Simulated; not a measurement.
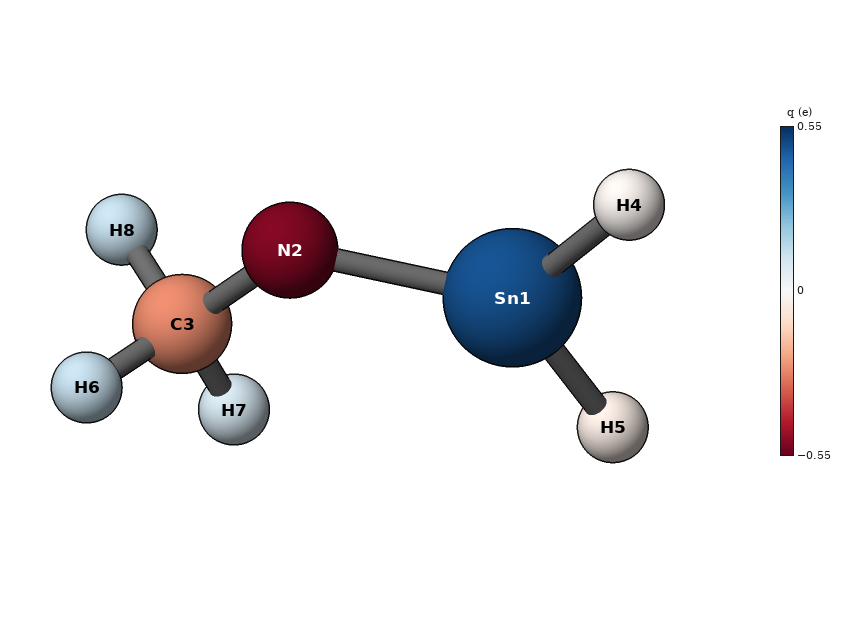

Atoms are coloured by their Mulliken charges. The computed structure is the end point of a PBE0-D4/def2-TZVP optimisation. Level of theory: RKS PBE0-D4/def2-TZVP, core potentials on Sn.

Q: Which atom carries the highest charge (most positive or least negative)?

A: Sn1 (0.48 e).

Q: And the lowest?

A: N2 (−0.51 e).

List the Mulliken charges.

```csv
atom,value (e)
Sn1,0.48
N2,−0.51
C3,−0.26
H4,−0.02
H5,−0.04
H6,0.13
H7,0.09
H8,0.13
```

Mulliken values depend strongly on the basis set and can even reverse the polarity of a bond.

Cost: the PBE0-D4/def2-TZVP relaxation behind this (8 atoms in its input) took 8.5 s of wall time on 4 threads of Arm Neoverse V2. The host was shared with other jobs. The program was a development build.
